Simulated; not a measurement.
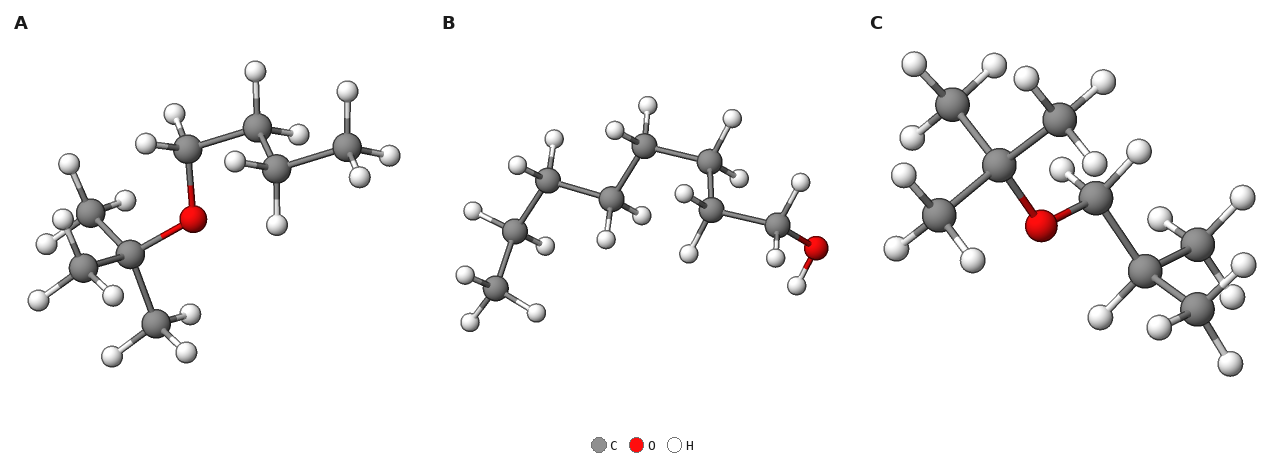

Simulated data, not a measurement (program: the program).

Match each picture to its SMILES.
(1) CC(C)COC(C)(C)C
(2) CCCCOC(C)(C)C
(3) CCCCCCCCO

Answer. A is (2), B is (3), C is (1).

Time and hardware: 3 timed runs behind this took 9 to 27 s of wall time each, on one NVIDIA H100 GPU, with 4 to 5 threads of AMD EPYC 7R13. Shared hosts and GPUs; development build.
